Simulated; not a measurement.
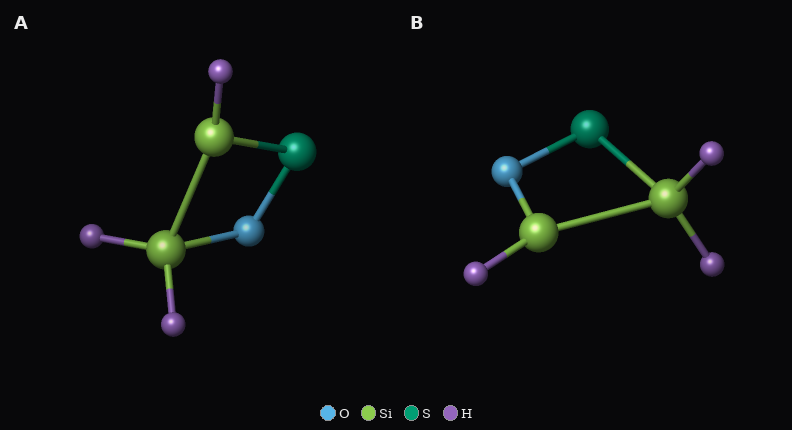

2 stationary structures of one formula. The species has charge +1 and is a spin singlet. Geometries: PBE-D4/def2-SVP. Electronic energies: PBE-D4/def2-SVP, without zero-point energy. No frequency run is at hand to confirm each as a minimum. Each is one conformer, not always the lowest.

Rank them by energy, lowest first.

A is lowest (Cs); B lies 22.3 kJ/mol above it (Cs).

Timing: of two timed runs behind this (inputs of 7 atoms), the shorter took 9 s of wall time and the longer 10 s, on 2 threads of Arm Neoverse V2. The hosts were shared with other jobs. The program was a development build.
